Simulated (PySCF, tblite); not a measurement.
# C4H8O: changes of charge

What do calculations give for the changes of charge of C4H8O (`CCCC=O`)?

Programs: tblite 0.8.0 and PySCF 2.14.0, with routines of our own; each step states its level. All values are computed. Atoms count from 0.

## 1. The starting structure

13 atoms, charge 0, multiplicity 1; geometry from: start built from the parent or by distance geometry.

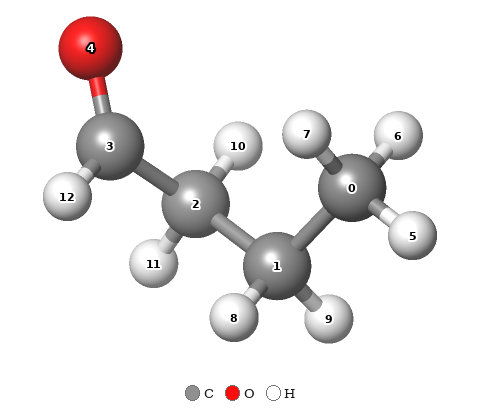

The starting geometry (carbon grey, oxygen red, hydrogen white).

## 2. Optimising the geometry with GFN2-xTB

What the job is given:

```
{"job": {"kind": "relax", "xc": "GFN2-xTB", "basis": "xTB"}, "charge": 0, "multiplicity": 1}
C     -1.297100     0.415300     0.941500
C     -0.637200    -0.610600     0.050700
C      0.908700    -0.594500     0.214600
C      1.471100     0.666400    -0.438200
O      2.235200     1.405900     0.181800
H     -2.411300     0.336600     0.838600
H     -1.057600     0.284200     1.990600
H     -1.014600     1.446100     0.662600
H     -0.908900    -0.467800    -0.972500
H     -0.997000    -1.615600     0.368400
H      1.186400    -0.640700     1.255900
H      1.318900    -1.453700    -0.308100
H      1.194700     0.829500    -1.457100
```

Run with:

```bash
OMP_NUM_THREADS=1 python redox_run.py task.json out
```

The driver reads the jobs from task.json and runs them one after another.

The log of the run:

```text
step      E/eV     max force
  0    -453.87182    3.442
  1    -453.95111    3.513
  2    -454.00881    0.773
  3    -454.01791    0.197
  4    -454.01956    0.122
  5    -454.02098    0.125
  6    -454.02164    0.083
  7    -454.02243    0.091
  8    -454.02324    0.120
  9    -454.02383    0.079
 10    -454.02415    0.041
 11    -454.02436    0.043
 12    -454.02459    0.068
 13    -454.02482    0.060
 14    -454.02503    0.046
 15    -454.02523    0.041
 16    -454.02545    0.055
 17    -454.02575    0.070
 18    -454.02611    0.052
 19    -454.02648    0.052
 20    -454.02681    0.043
 21    -454.02707    0.054
 22    -454.02727    0.039
 23    -454.02743    0.033
 24    -454.02758    0.031
 25    -454.02773    0.048
 26    -454.02785    0.043
 27    -454.02793    0.024
 28    -454.02801    0.027
 29    -454.02813    0.032
 30    -454.02832    0.054
 31    -454.02857    0.058
 32    -454.02882    0.049
 33    -454.02901    0.045
 34    -454.02915    0.044
 35    -454.02932    0.043
 36    -454.02953    0.046
 37    -454.02969    0.035
 38    -454.02978    0.018
 39    -454.02982    0.014
 40    -454.02984    0.013
 41    -454.02987    0.014
 42    -454.02989    0.014
 43    -454.02992    0.013
 44    -454.02994    0.013
 45    -454.02996    0.014
 46    -454.02999    0.015
 47    -454.03002    0.016
 48    -454.03004    0.016
 49    -454.03006    0.014
 50    -454.03008    0.009
```

The steps of the relaxation: (not every step is listed)

```tsv
step	energy from step 0 (eV)	largest force (eV/Å)
0	0.0000	3.4416
1	-0.0793	3.5130
2	-0.1370	0.7728
3	-0.1461	0.1967
4	-0.1477	0.1216
5	-0.1492	0.1245
6	-0.1498	0.0830
7	-0.1506	0.0910
8	-0.1514	0.1203
11	-0.1525	0.0434
14	-0.1532	0.0456
17	-0.1539	0.0698
20	-0.1550	0.0426
23	-0.1556	0.0326
26	-0.1560	0.0435
29	-0.1563	0.0320
32	-0.1570	0.0491
35	-0.1575	0.0428
38	-0.1580	0.0180
41	-0.1581	0.0139
44	-0.1581	0.0127
45	-0.1581	0.0139
46	-0.1582	0.0153
47	-0.1582	0.0158
48	-0.1582	0.0156
49	-0.1582	0.0137
50	-0.1583	0.0086
```

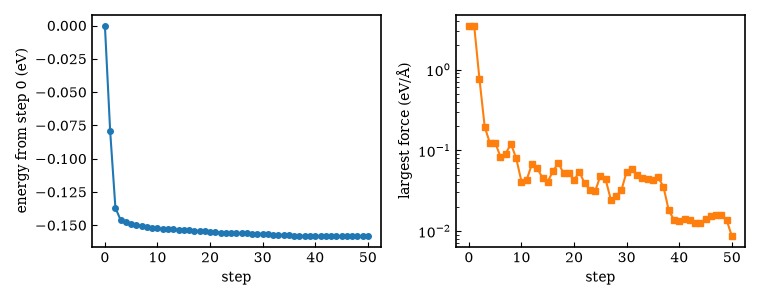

Energy and largest force along the relaxation.

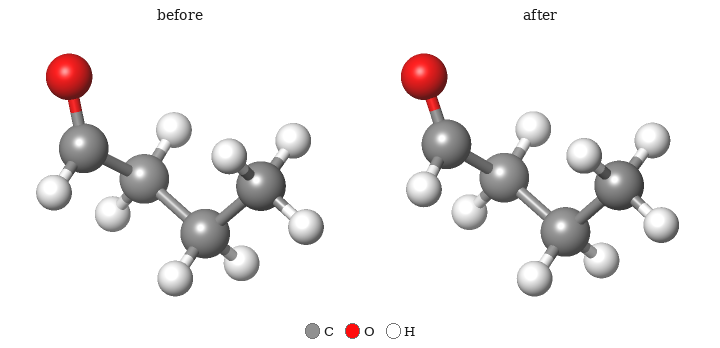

The geometry before (left) and after (right).

Distances of close pairs at the start and the end, largest changes first:

```tsv
bond	before (Å)	after (Å)	change (Å)
C3–H12	1.068	1.110	+0.042
C0–H5	1.122	1.087	-0.034
C3–O4	1.231	1.198	-0.033
C2–C3	1.527	1.500	-0.027
C1–C2	1.555	1.529	-0.025
C1–H8	1.068	1.093	+0.024
C1–H9	1.114	1.091	-0.022
C0–H7	1.105	1.088	-0.017
```

The next job starts from the end point, and lists it.

## 3. Infrared spectrum with GFN2-xTB

What the job is given:

```
{"job": {"kind": "ir", "xc": "GFN2-xTB", "basis": "xTB"}, "charge": 0, "multiplicity": 1}
C     -1.302721     0.432596     0.911286
C     -0.627118    -0.649885     0.078275
C      0.894681    -0.591608     0.216828
C      1.457085     0.670332    -0.366945
O      2.298924     1.360360     0.133611
H     -2.381599     0.394905     0.781679
H     -1.079168     0.297175     1.966981
H     -0.952968     1.418744     0.613184
H     -0.899516    -0.527274    -0.972601
H     -0.978814    -1.631498     0.400810
H      1.196855    -0.677553     1.261922
H      1.341548    -1.421298    -0.339662
H      1.024034     0.925978    -1.356599
```

The log of the run:

```text
mode    cm-1     km/mol
  1      69.2      6.18
  2     124.9      1.99
  3     207.6      1.00
  4     300.4      3.96
  5     398.1      2.53
  6     510.9      9.20
  7     762.3      4.92
  8     816.7     16.40
  9     934.3      3.56
 10     944.9      6.02
 11     984.8     14.53
 12    1081.1      4.57
 13    1115.4     11.18
 14    1138.3     23.88
 15    1183.8     10.61
 16    1246.5      0.57
 17    1303.5      1.34
 18    1341.3      2.46
 19    1387.8     19.90
 20    1418.0      4.37
 21    1439.6      7.39
 22    1491.3      0.26
 23    1500.4      4.12
 24    1504.0      1.78
 25    1795.6    303.49
 26    2738.5    130.73
 27    2950.2     13.18
 28    2971.7     29.16
 29    2989.9     32.31
 30    3001.0     27.63
 31    3035.1     44.40
 32    3040.0     45.44
 33    3044.4     23.07
ZPE 291.718  H(298)-E 310.656  G(298)-E 214.435 kJ/mol  S 322.73 J/(mol K)
```

The strongest bands and the atoms that carry them (share of the mass-weighted mode):

```tsv
cm⁻¹	km/mol	atoms
1138	23.9	C2 21 %, H10 19 %, C3 17 %, H8 13 %
1796	303.5	C3 60 %, O4 39 %
2738	130.7	H12 94 %
2972	29.2	H8 72 %, H9 15 %
2990	32.3	H9 76 %, H8 17 %
3001	27.6	H10 90 %
3035	44.4	H7 76 %, H6 14 %
3040	45.4	H6 52 %, H5 30 %
```

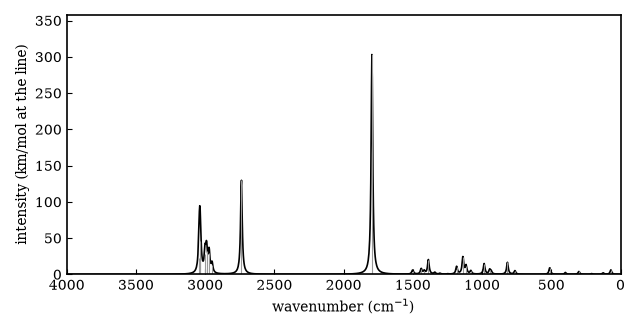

The infrared spectrum from these modes, unscaled. Lines are broadened to a width of 14 cm⁻¹ (Lorentzian).

## 4. Relaxing the molecule at PBE0-D3(BJ)/ma-def2-SVP

The job, as its differences from that of step 3:

```diff
@@ -1,2 +1,2 @@
-{"job": {"kind": "ir", "xc": "GFN2-xTB", "basis": "xTB"}, "charge": 0, "multiplicity": 1}
+{"job": {"xc": "PBE0", "basis": "ma-def2-SVP", "d3": "d3bj", "grid": 1, "kind": "geom"}, "charge": 0, "multiplicity": 1}
 C     -1.302721     0.432596     0.911286
```

The log of the run:

```text
step   0  E = -232.02641141  max force = 0.009934
step   1  E = -232.02765594  max force = 0.002008
step   2  E = -232.02768173  max force = 0.000177
step   3  E = -232.02768023  max force = 0.000524
step   4  E = -232.02767833  max force = 0.000504
step   5  E = -232.02767851  max force = 0.000249
optimisation converged
```

Wall time 46 s (1 thread of Arm Neoverse N1, shared host); peak memory 0.52 GiB.

The steps of the relaxation:

```tsv
step	energy from step 0 (eV)	largest force component (eV/Å)
0	0.0000	0.5108
1	-0.0339	0.1033
2	-0.0346	0.0091
3	-0.0345	0.0269
4	-0.0345	0.0259
5	-0.0345	0.0128
```

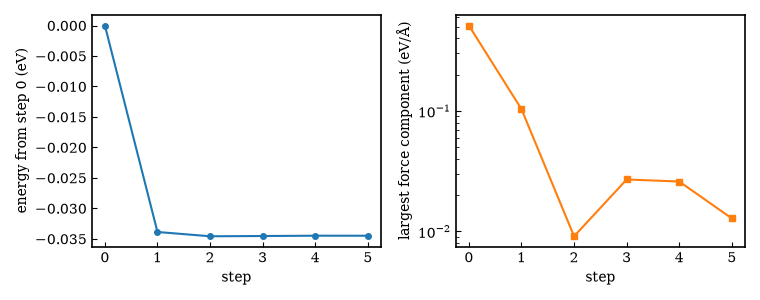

Energy and largest force along the relaxation.

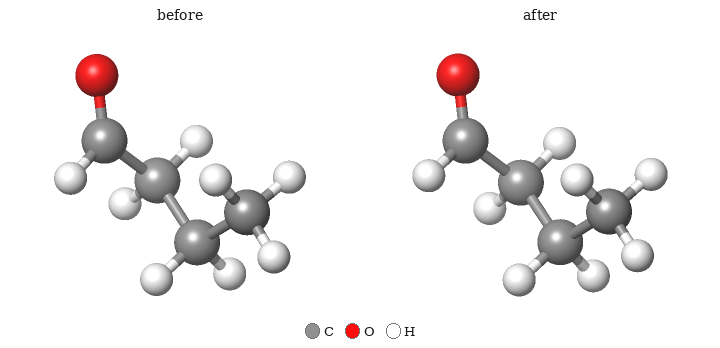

Before and after, at one scale.

Close pairs (by a distance rule), those that changed most:

```tsv
bond	before (Å)	after (Å)	change (Å)
C3–H12	1.110	1.124	+0.014
C0–H7	1.088	1.102	+0.014
C0–H6	1.088	1.101	+0.014
C0–H5	1.087	1.100	+0.013
C1–H8	1.093	1.105	+0.012
C2–H11	1.094	1.106	+0.012
C1–H9	1.091	1.102	+0.010
C2–H10	1.091	1.101	+0.010
```

The next job starts from the end point, and lists it.

```tsv
at the end point	value
point group (found at 0.08 Å tolerance)	C1
rotational constants (GHz, main isotopes)	10.473, 2.898, 2.533
dipole moment (D)	3.13
```

## 5. Harmonic vibrations (C₄H₈O): PBE0-D3(BJ)/ma-def2-SVP

What the job is given:

```
{"job": {"xc": "PBE0", "basis": "ma-def2-SVP", "d3": "d3bj", "grid": 2, "kind": "hessian"}, "charge": 0, "multiplicity": 1}
C     -1.315547     0.492601     0.904046
C     -0.654886    -0.606491     0.085314
C      0.866358    -0.626632     0.218618
C      1.525083     0.590215    -0.364345
O      2.407519     1.219640     0.157688
H     -2.410595     0.463555     0.803392
H     -1.075144     0.391867     1.974165
H     -0.981052     1.493687     0.587480
H     -0.925632    -0.494742    -0.979674
H     -1.048317    -1.589430     0.390354
H      1.189045    -0.735492     1.266004
H      1.273471    -1.489666    -0.341158
H      1.140776     0.892725    -1.376441
```

The log of the run:

```text
coarse grid: 10392 points
cycle   1  E = -231.8733613865  dE =  4.231e-01  |g| = 7.223e-01  |ddm| = 3.599e+00
cycle   2  E = -231.5120026831  dE =  3.614e-01  |g| = 1.528e+00  |ddm| = 2.608e+00
cycle   3  E = -231.9832424364  dE = -4.712e-01  |g| = 1.305e-01  |ddm| = 2.005e+00
cycle   4  E = -231.9869861651  dE = -3.744e-03  |g| = 5.547e-02  |ddm| = 1.935e-01
cycle   5  E = -231.9877261598  dE = -7.400e-04  |g| = 7.435e-03  |ddm| = 6.370e-02
cycle   6  E = -231.9877374306  dE = -1.127e-05  |g| = 2.641e-03  |ddm| = 1.104e-02
cycle   7  E = -231.9877389086  dE = -1.478e-06  |g| = 7.434e-04  |ddm| = 3.293e-03
final grid: 99016 points
cycle   8  E = -232.0276791998  dE = -1.065e-05  |g| = 1.103e-02  |ddm| = 4.758e-02
cycle   9  E = -232.0276144553  dE =  6.474e-05  |g| = 2.110e-02  |ddm| = 2.720e-02
cycle  10  E = -232.0277043866  dE = -8.993e-05  |g| = 2.072e-03  |ddm| = 1.922e-02
cycle  11  E = -232.0277053733  dE = -9.867e-07  |g| = 1.357e-04  |ddm| = 2.125e-03
cycle  12  E = -232.0277053777  dE = -4.313e-09  |g| = 4.779e-05  |ddm| = 3.176e-04
cycle  13  E = -232.0277053782  dE = -5.292e-10  |g| = 1.462e-05  |ddm| = 7.473e-05
cycle  14  E = -232.0277053782  dE = -5.258e-11  |g| = 2.724e-06  |ddm| = 2.393e-05
converged SCF energy = -232.0277053782

mode    cm-1
  1      65.7
  2     128.4
  3     217.1
  4     304.5
  5     396.5
  6     523.9
  7     739.9
  8     777.5
  9     912.1
 10     953.2
 11     988.0
 12    1091.0
 13    1125.8
 14    1155.5
 15    1227.6
 16    1270.3
 17    1339.3
 18    1365.9
 19    1405.7
 20    1415.0
 21    1425.2
 22    1463.9
 23    1471.7
 24    1476.3
 25    1870.5
 26    2891.0
 27    3044.7
 28    3053.5
 29    3056.3
 30    3108.8
 31    3129.5
 32    3144.5
 33    3156.0
ZPE 297.242  H(298)-E 316.144  G(298)-E 219.990 kJ/mol  S 322.50 J/(mol K)
```

Wall time 6.7 min (1 thread of Arm Neoverse N1, shared host); peak memory 1.8 GiB.

Zero-point energy 297.24 kJ/mol (xTB gave 291.72).

## 6. Single point (C4H8O): wB97X-D3(BJ)/ma-def2-TZVP

Geometry: PBE0-D3(BJ)/ma-def2-SVP.

The job, as its differences from that of step 5:

```diff
@@ -1,2 +1,2 @@
-{"job": {"xc": "PBE0", "basis": "ma-def2-SVP", "d3": "d3bj", "grid": 2, "kind": "hessian"}, "charge": 0, "multiplicity": 1}
+{"job": {"kind": "sp", "xc": "wB97X", "basis": "ma-def2-TZVP", "d3": "d3bj", "grid": 2}, "charge": 0, "multiplicity": 1}
 C     -1.315547     0.492601     0.904046
```

The log of the run:

```text
coarse grid: 10392 points
cycle   1  E = -232.5255316821  dE =  6.511e-01  |g| = 7.946e-01  |ddm| = 2.397e+00
cycle   2  E = -232.4080847947  dE =  1.174e-01  |g| = 1.198e+00  |ddm| = 1.241e+00
cycle   3  E = -232.6572803308  dE = -2.492e-01  |g| = 4.567e-02  |ddm| = 7.104e-01
cycle   4  E = -232.6578452710  dE = -5.649e-04  |g| = 2.548e-02  |ddm| = 7.354e-02
cycle   5  E = -232.6580145067  dE = -1.692e-04  |g| = 6.761e-03  |ddm| = 2.770e-02
cycle   6  E = -232.6580326009  dE = -1.809e-05  |g| = 1.865e-03  |ddm| = 1.204e-02
cycle   7  E = -232.6580345884  dE = -1.987e-06  |g| = 5.921e-04  |ddm| = 5.676e-03
final grid: 99016 points
cycle   8  E = -232.6478387933  dE = -4.255e-05  |g| = 4.869e-03  |ddm| = 4.609e-02
cycle   9  E = -232.6478368421  dE =  1.951e-06  |g| = 6.055e-03  |ddm| = 6.742e-03
cycle  10  E = -232.6478429834  dE = -6.141e-06  |g| = 4.801e-04  |ddm| = 3.185e-03
cycle  11  E = -232.6478430238  dE = -4.039e-08  |g| = 2.004e-04  |ddm| = 6.543e-04
cycle  12  E = -232.6478430340  dE = -1.020e-08  |g| = 2.173e-05  |ddm| = 2.468e-04
cycle  13  E = -232.6478430343  dE = -2.850e-10  |g| = 8.170e-06  |ddm| = 8.598e-05
converged SCF energy = -232.6478430343
```

Run time: 19 s. Hardware: 1 thread of Arm Neoverse N1, shared host; peak memory 0.71 GiB.

## 7. Single point (C₄H₈O+ (doublet)): wB97X-D3(BJ)/ma-def2-TZVP

Geometry: PBE0-D3(BJ)/ma-def2-SVP, that of another charge or spin state.

The job, as its differences from that of step 6:

```diff
@@ -1,2 +1,2 @@
-{"job": {"kind": "sp", "xc": "wB97X", "basis": "ma-def2-TZVP", "d3": "d3bj", "grid": 2}, "charge": 0, "multiplicity": 1}
+{"job": {"kind": "sp", "xc": "wB97X", "basis": "ma-def2-TZVP", "d3": "d3bj", "grid": 2}, "charge": 1, "multiplicity": 2}
 C     -1.315547     0.492601     0.904046
```

The log of the run:

```text
final grid: 99016 points
cycle   1  E = -232.2028824582  dE =  1.761e-03  |g| = 4.802e-01  |ddm| = 5.972e-01
cycle   2  E = -232.1269387021  dE =  7.594e-02  |g| = 6.562e-01  |ddm| = 5.129e-01
cycle   3  E = -232.2798408537  dE = -1.529e-01  |g| = 5.859e-02  |ddm| = 3.208e-01
cycle   4  E = -232.2817951222  dE = -1.954e-03  |g| = 1.720e-02  |ddm| = 5.024e-02
cycle   5  E = -232.2823750465  dE = -5.799e-04  |g| = 9.597e-03  |ddm| = 2.915e-02
cycle   6  E = -232.2826437870  dE = -2.687e-04  |g| = 5.166e-03  |ddm| = 2.314e-02
cycle   7  E = -232.2827436152  dE = -9.983e-05  |g| = 1.598e-03  |ddm| = 1.885e-02
cycle   8  E = -232.2827533407  dE = -9.725e-06  |g| = 6.188e-04  |ddm| = 6.346e-03
cycle   9  E = -232.2827541462  dE = -8.056e-07  |g| = 2.302e-04  |ddm| = 1.465e-03
cycle  10  E = -232.2827542899  dE = -1.437e-07  |g| = 1.137e-04  |ddm| = 6.327e-04
cycle  11  E = -232.2827543175  dE = -2.759e-08  |g| = 4.693e-05  |ddm| = 2.394e-04
cycle  12  E = -232.2827543223  dE = -4.767e-09  |g| = 3.115e-05  |ddm| = 1.108e-04
converged SCF energy = -232.2827543223
```

Run time: 39 s. Hardware: 1 thread of Arm Neoverse N1, shared host; peak memory 0.78 GiB.

(Part 1 of 3 ends here.)
